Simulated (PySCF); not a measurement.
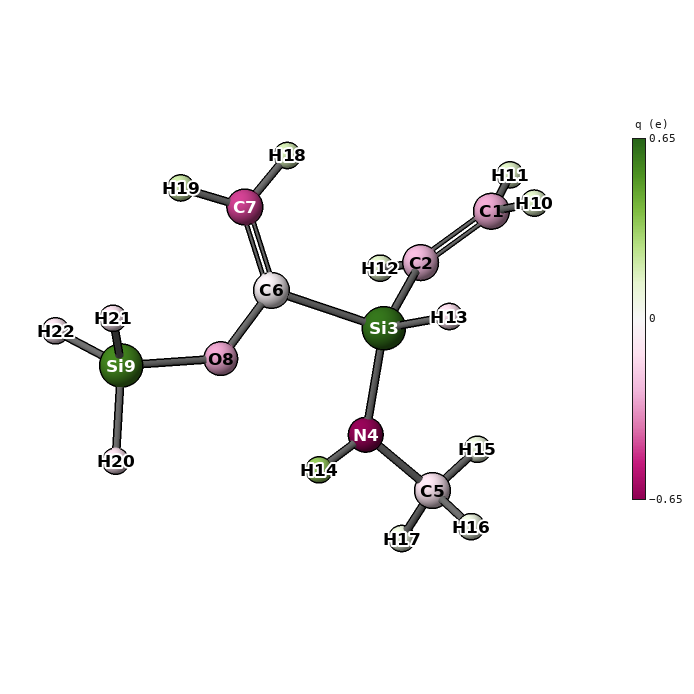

Atoms are coloured by their ESP-fitted charges. The computed structure is the end point of a GFN2-xTB optimisation. No frequency run is at hand to confirm it as a minimum. Properties computed with PBE0/pcSseg-1, gas phase (PySCF 2.14.0).

Give the ESP-fitted charges atom by atom.

| atom | value (e) |
| --- | --- |
| C1 | −0.29 |
| C2 | −0.25 |
| Si3 | 0.60 |
| N4 | −0.63 |
| C5 | −0.11 |
| C6 | −0.03 |
| C7 | −0.46 |
| O8 | −0.29 |
| Si9 | 0.55 |
| H10 | 0.14 |
| H11 | 0.15 |
| H12 | 0.14 |
| H13 | −0.12 |
| H14 | 0.33 |
| H15 | 0.09 |
| H16 | 0.07 |
| H17 | 0.08 |
| H18 | 0.17 |
| H19 | 0.20 |
| H20 | −0.12 |
| H21 | −0.10 |
| H22 | −0.11 |

The geometry is semi-empirical. Around Si such bond lengths and angles can be off by a tenth of an ångström or more and by several degrees, and values that hang on the shape move with them.

Time and hardware: the PBE0/pcSseg-1 NMR shielding run behind this (22 atoms in its input) took 56 s (wall time) on one thread of Arm Neoverse V1, with a peak memory of 1.1 GiB. The host was shared, so the time is rough.
